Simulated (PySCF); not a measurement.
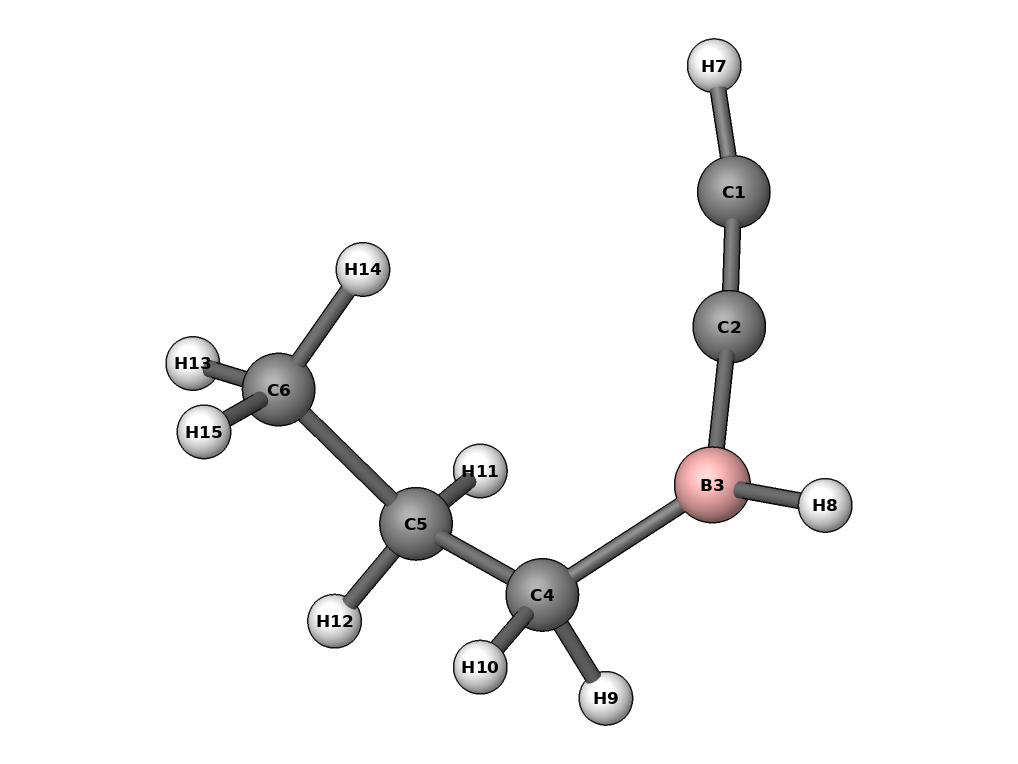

The questions are on isotropic NMR shieldings of the H atoms. Geometry: a frame of a GFN2-xTB molecular-dynamics simulation, not a minimum. Method: GIAO PBE0/pcSseg-1 NMR shielding, non-relativistic, gas phase (PySCF 2.14.0).

Give the isotropic NMR shieldings of the H atoms atom by atom.

```tsv
atom	σ (ppm)
H7	27.47
H8	24.56
H9	33.22
H10	29.93
H11	28.94
H12	30.32
H13	31.13
H14	27.89
H15	29.44
```

Timing: the PBE0/pcSseg-1 NMR shielding run behind this (15 atoms in its input) needed 32 s of wall time on one thread (processor not recorded).
